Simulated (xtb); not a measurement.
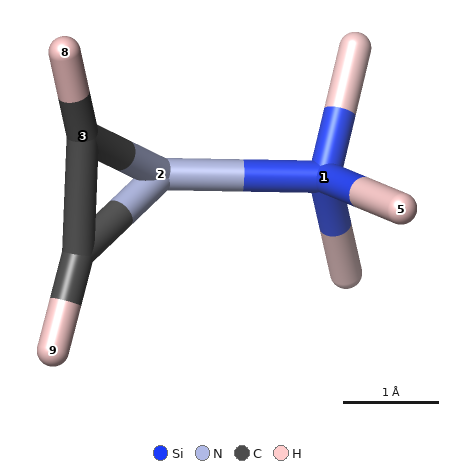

The structure (stick view, seen at a tilt; atoms are numbered from 1 in the order of the input). Bond lengths as drawn: C–C 1.28 Å, C–H 1.06 Å, C–N 1.48 Å, H–Si 1.46 to 1.47 Å and N–Si 1.72 Å.

# Frequency calculation, with input and output: C2H5NSi (part 1 of 2)

- system: C2H5NSi
- method: GFN2-xTB (xtb 6.7.1 later snapshot)

The geometry was optimised with GFN2-xTB.

## Output
```
* xtb version 6.7.1
   ID    Z sym.   atoms
    1   14 si     1
    2    7 n      2
    3    6 c      3, 4
    4    1 h      5-9

           -------------------------------------------------
          |                Calculation Setup                |
           -------------------------------------------------

          program call               : xtb struc.tmol --hess --gfn 2 --input xtb.inp
          coordinate file            : struc.tmol
          omp threads                :                     1

           -------------------------------------------------
          |                 G F N 2 - x T B                 |
           -------------------------------------------------

      * Hamiltonian:
        H0-scaling (s, p, d)           1.850000    2.230000    2.230000
        zeta-weighting                 0.500000
      * Dispersion:
        s8                             2.700000
        a1                             0.520000
        a2                             5.000000
        s9                             5.000000
      * Repulsion:
        kExp                           1.500000    1.000000
        rExp                           1.000000
      * Coulomb:
        alpha                          2.000000
        third order                    shell-resolved
        anisotropic                    true
        a3                             3.000000
        a5                             4.000000
        cn-shift                       1.200000
        cn-exp                         4.000000
        max-rad                        5.000000

          ...................................................
          :                      SETUP                      :
          :.................................................:
          :  # basis functions                  27          :
          :  # atomic orbitals                  26          :
          :  # shells                           14          :
          :  # electrons                        22          :
          :  max. iterations                   250          :
          :  Hamiltonian                  GFN2-xTB          :
          :  restarted?                      false          :
          :  GBSA solvation                  false          :
          :  PC potential                    false          :
          :  electronic temp.          300.0000000     K    :
          :  accuracy                    1.0000000          :
          :  -> integral cutoff          0.2500000E+02      :
          :  -> integral neglect         0.1000000E-07      :
          :  -> SCF convergence          0.1000000E-05 Eh   :
          :  -> wf. convergence          0.1000000E-03 e    :
          :  Broyden damping             0.4000000          :
          :  net charge                          0          :
          :  unpaired electrons                  0          :
          ...................................................

 iter      E             dE          RMSdq      gap      omega  full diag
   1    -11.5038437 -0.115038E+02  0.640E+00    3.54       0.0  T
   2    -11.5438526 -0.400088E-01  0.353E+00    3.05       1.0  T
   3    -11.5457389 -0.188628E-02  0.205E+00    2.87       1.0  T
   4    -11.5471838 -0.144490E-02  0.113E+00    2.78       1.0  T
   5    -11.5471854 -0.165226E-05  0.323E-01    2.75       1.0  T
   6    -11.5473915 -0.206063E-03  0.118E-01    2.75       1.0  T
   7    -11.5473901  0.139551E-05  0.402E-02    2.75       1.0  T
   8    -11.5473931 -0.301512E-05  0.258E-02    2.75       1.3  T
   9    -11.5473958 -0.267848E-05  0.115E-02    2.75       2.9  T
  10    -11.5473961 -0.302880E-06  0.297E-03    2.75      11.2  T
  11    -11.5473961 -0.668261E-08  0.122E-03    2.75      27.4  T
  12    -11.5473961 -0.403134E-08  0.565E-04    2.75      59.0  T
  13    -11.5473961 -0.821652E-09  0.604E-05    2.75     551.9  T

   *** convergence criteria satisfied after 13 iterations ***

         #    Occupation            Energy/Eh            Energy/eV
      -------------------------------------------------------------
         1        2.0000           -0.7060994             -19.2139
       ...           ...                  ...                  ...
         5        2.0000           -0.5055938             -13.7579
         6        2.0000           -0.4922225             -13.3941
         7        2.0000           -0.4569871             -12.4353
         8        2.0000           -0.4551749             -12.3859
         9        2.0000           -0.4091725             -11.1342
        10        2.0000           -0.4078778             -11.0989
        11        2.0000           -0.3361349              -9.1467 (HOMO)
        12                         -0.2349976              -6.3946 (LUMO)
        13                         -0.1590369              -4.3276
        14                         -0.1503426              -4.0910
        15                         -0.1466563              -3.9907
        16                         -0.1034485              -2.8150
       ...                                ...                  ...
        26                          0.9657872              26.2804
      -------------------------------------------------------------
                  HL-Gap            0.1011372 Eh            2.7521 eV
             Fermi-level           -0.2855663 Eh           -7.7707 eV

 SCC (total)                   0 d,  0 h,  0 min,  0.003 sec
 SCC setup                      ...        0 min,  0.000 sec (  1.991%)
 Dispersion                     ...        0 min,  0.000 sec (  1.250%)
 classical contributions        ...        0 min,  0.000 sec (  0.157%)
 integral evaluation            ...        0 min,  0.000 sec ( 13.058%)
 iterations                     ...        0 min,  0.002 sec ( 59.331%)
 molecular gradient             ...        0 min,  0.001 sec ( 22.345%)
 printout                       ...        0 min,  0.000 sec (  1.480%)

         :::::::::::::::::::::::::::::::::::::::::::::::::::::
         ::                     SUMMARY                     ::
         :::::::::::::::::::::::::::::::::::::::::::::::::::::
         :: total energy             -11.376052647209 Eh    ::
         :: gradient norm              0.000039134246 Eh/a0 ::
         :: HOMO-LUMO gap              2.752084203408 eV    ::
         ::.................................................::
         :: SCC energy               -11.547393400677 Eh    ::
         :: -> isotropic ES            0.020152303110 Eh    ::
         :: -> anisotropic ES          0.003952562724 Eh    ::
         :: -> anisotropic XC          0.012692056805 Eh    ::
         :: -> dispersion             -0.005113025353 Eh    ::
         :: repulsion energy           0.171340753468 Eh    ::
         :: add. restraining           0.000000000000 Eh    ::
         :: total charge              -0.000000000000 e     ::
         :::::::::::::::::::::::::::::::::::::::::::::::::::::

           -------------------------------------------------
          |                Numerical Hessian                |
           -------------------------------------------------
step length          :   0.00500
SCC accuracy         :   0.30000
Hessian scale factor :   1.00000
frozen atoms in %    :   0.00000    0
RMS gradient         :   0.00004
estimated CPU  time      0.00 min

writing file <hessian>, containing the non-mass-weighted Hessian matrix in atomic units (Eₕ/Bohr²).

 projected vibrational frequencies (cm⁻¹)
eigval :       -0.00    -0.00    -0.00     0.00     0.00     0.00
eigval :      126.46   221.62   230.59   407.35   528.20   547.92
eigval :      629.65   690.57   720.57   761.82   812.18   821.24
eigval :      865.19   906.20  1253.11  1821.73  2171.21  2281.14
eigval :     2284.44  3260.13  3294.03
           -------------------------------------------------
          |                Property Printout                |
           -------------------------------------------------

    * Orbital Energies and Occupations

         #    Occupation            Energy/Eh            Energy/eV
      -------------------------------------------------------------
         1        2.0000           -0.7060991             -19.2139
         2        2.0000           -0.6759305             -18.3930
         3        2.0000           -0.5795603             -15.7706
         4        2.0000           -0.5643382             -15.3564
         5        2.0000           -0.5055938             -13.7579
         6        2.0000           -0.4922224             -13.3941
         7        2.0000           -0.4569870             -12.4352
         8        2.0000           -0.4551747             -12.3859
         9        2.0000           -0.4091722             -11.1341
        10        2.0000           -0.4078776             -11.0989
        11        2.0000           -0.3361348              -9.1467 (HOMO)
        12                         -0.2349976              -6.3946 (LUMO)
        13                         -0.1590364              -4.3276
        14                         -0.1503421              -4.0910
        15                         -0.1466558              -3.9907
        16                         -0.1034483              -2.8150
        17                         -0.0408029              -1.1103
        18                          0.0297353               0.8091
        19                          0.0416584               1.1336
        20                          0.0691350               1.8813
        21                          0.2837929               7.7224
        22                          0.4380229              11.9192
       ...                                ...                  ...
        26                          0.9657872              26.2804
      -------------------------------------------------------------
                  HL-Gap            0.1011372 Eh            2.7521 eV
             Fermi-level           -0.2855662 Eh           -7.7707 eV

     #   Z          covCN         q      C6AA      α(0)
     1  14          3.595     0.441    99.625    19.175
     2   7          2.631    -0.298    27.684     7.814
     3   6          2.824     0.028    27.367     8.572
     4   6          2.824     0.028    27.365     8.572
     5   1          0.916    -0.119     6.299     3.926
     6   1          0.919    -0.113     6.060     3.850
     7   1          0.919    -0.113     6.057     3.849
     8   1          0.927     0.074     2.047     2.237
     9   1          0.927     0.073     2.047     2.237

 Mol. C6AA /au·bohr⁶  :       1281.136713
 Mol. C8AA /au·bohr⁸  :      39935.464741
 Mol. α(0) /au        :         60.232093

Wiberg/Mayer (AO) data.
largest (>0.10) Wiberg bond orders for each atom

 ---------------------------------------------------------------------------
     #   Z sym  total        # sym  WBO       # sym  WBO       # sym  WBO
 ---------------------------------------------------------------------------
     1  14      3.861 --     2      1.152     6      0.890     7      0.890
                             5      0.888
     2   7      3.100 --     1      1.152     4      0.917     3      0.917
     3   6      3.942 --     4      2.025     8      0.966     2      0.917
     4   6      3.942 --     3      2.025     9      0.966     2      0.917
     5   1      0.986 --     1      0.888
     6   1      0.987 --     1      0.890
     7   1      0.987 --     1      0.890
     8   1      0.995 --     3      0.966
     9   1      0.995 --     4      0.966
```

Cost: the xtb run behind this (9 atoms in its input) took 0.14 s of wall time on one thread of Arm Neoverse V2. The command was `xtb struc.tmol --hess --gfn 2 --input xtb.inp > out.txt`. The host was shared, so the time is rough.
